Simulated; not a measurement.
# TlRuS3: what a guessed cell relaxes into

The task: take a trial cell of TlRuS3 to zero force and stress.

Computed with an electronic-structure code (DFT PBE, scalar-relativistic, plane waves, PAW, unless a step's input says otherwise).

## 1. Starting point

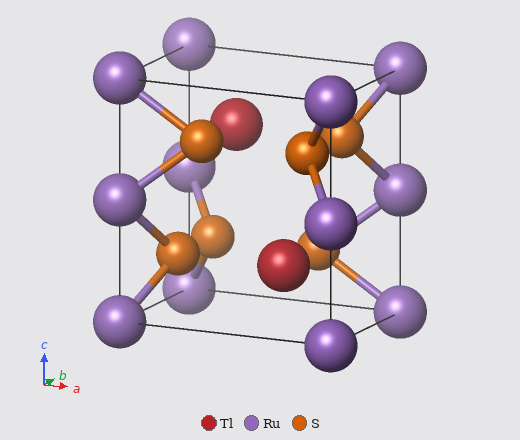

Start, viewed slightly off an axis; thallium red, ruthenium purple, sulfur orange. Atoms on the faces are drawn again on the opposite ones.

Structure file:

```
CELL_PARAMETERS angstrom
6.58399 0.00000 0.00000
-3.29200 5.70191 0.00000
0.00000 0.00000 5.53056
ATOMIC_POSITIONS crystal
Tl 0.33333 0.66667 0.75000
Tl 0.66667 0.33333 0.25000
Ru 0.00000 0.00000 0.00000
Ru 0.00000 0.00000 0.50000
S 0.83333 0.66667 0.75000
S 0.33333 0.16667 0.75000
S 0.83333 0.16667 0.75000
S 0.16667 0.33333 0.25000
S 0.66667 0.83333 0.25000
S 0.16667 0.83333 0.25000
```

A structure generator made this guess: perovskite family, AX3 layers stacked AB|A (P6_3/mmc, No. 194). The dimensions are guesses.

## 2. Probe: one point on a coarse mesh

The input, input.yaml:

```yaml
crystal:
  lattice:
    - [6.583995, 0.0, 0.0]
    - [-3.2919975, 5.70190693, 0.0]
    - [0.0, 0.0, 5.5305558]
  atoms:
    - { symbol: Tl, position: [0.33333333, 0.66666667, 0.75] }
    - { symbol: Tl, position: [0.66666667, 0.33333333, 0.25] }
    - { symbol: Ru, position: [0.0, 0.0, 0.0], spin: 1.0 }
    - { symbol: Ru, position: [0.0, 0.0, 0.5], spin: 1.0 }
    - { symbol: S, position: [0.83333333, 0.66666667, 0.75] }
    - { symbol: S, position: [0.33333333, 0.16666667, 0.75] }
    - { symbol: S, position: [0.83333333, 0.16666667, 0.75] }
    - { symbol: S, position: [0.16666667, 0.33333333, 0.25] }
    - { symbol: S, position: [0.66666667, 0.83333333, 0.25] }
    - { symbol: S, position: [0.16666667, 0.83333333, 0.25] }
basis:
  ecutwfc: 420
kpoints:
  mp_grid: { grid: [3, 3, 4] }
hamiltonian:
  xc: pbe
scf:
  occupations: { method: gaussian, width: 0.1 }
  lower_state_search: "off"
output:
  forces: true
  stress: true
  eigenvalues: true
  populations: true
magnetization:
  spin_polarized: true
```

The run is started by

```bash
$ dft run input.yaml --threads 1 --pin off --max-ram 2560MiB --backend cpu --events-out ev --progress --plain --runs-dir out
```

The log of the run (excerpt; [...] marks lines left out):

```text
[...]
SCF converged after 18 iterations
Magnetization: -0.0000 μB (47.0000 up, 47.0000 down)
Absolute magnetization: 0.0000 μB (∫|ρ↑−ρ↓|, with the PAW one-centre terms)
Spin contamination: 0.0000 ħ² per cell (⟨S²⟩ above its minimum at these occupations)
[...]
Free energy (F): -40059.421405 eV
[...]
E sigma→0 (E₀):  -40059.394980 eV
Entropy (-TS):   -0.052849 eV (-5.285 meV/atom)
Fermi energy:    8.914918 eV
[...]
--- Forces (eV/Å), atoms counted from 1 ---
  atom   1  Tl     0.00000000     0.00000000     0.00000000
  atom   2  Tl     0.00000000    -0.00000000    -0.00000000
  atom   3  Ru    -0.00000000     0.00000000     0.00000000
[...]
  atom   8  S      0.00000000    -0.03120355     0.00000000
[...]
--- Stress (GPa, compression-positive) ---
        2.039924       0.000000       0.000000
       -0.000000       2.039924       0.000000
        0.000000       0.000000       4.710565
  P = ⅓ Tr σ = 2.9301 GPa (29.301 kbar)
--- Band table (eV; the first three rows and the last of 18) ---
[...]
--- Löwdin populations: 10 sites ---
  site symbol       q [e]    m [muB]
     0     Tl     12.8604     0.0000
     1     Tl     12.8604     0.0000
     2     Ru     15.5451    -0.0000
     3     Ru     15.5451    -0.0000
     4      S      6.1237     0.0000
     5      S      6.1237     0.0000
     6      S      6.1237     0.0000
     7      S      6.1237     0.0000
     8      S      6.1237     0.0000
     9      S      6.1237     0.0000
  spilling = 0.004752 (of n_electrons = 94.000000)
```

Run time: 31 s. Hardware: 1 thread of Intel Xeon at 2.70GHz, shared host; peak memory 0.61 GiB.

Site by site:

```csv
atom,Löwdin electrons
Tl1,12.86
Tl2,12.86
Ru3,15.55
Ru4,15.55
S5,6.12
S6,6.12
S7,6.12
S8,6.12
S9,6.12
S10,6.12
```

The Löwdin counts miss 0.45 of the 94 electrons, which the atomic orbitals do not span, so they are no charges.

From the probe: pressure 2.9 GPa, largest force 0.03 eV/Å, gap on this mesh none (metal). The coarse relaxation is skipped.

[end of part 1 of 3]
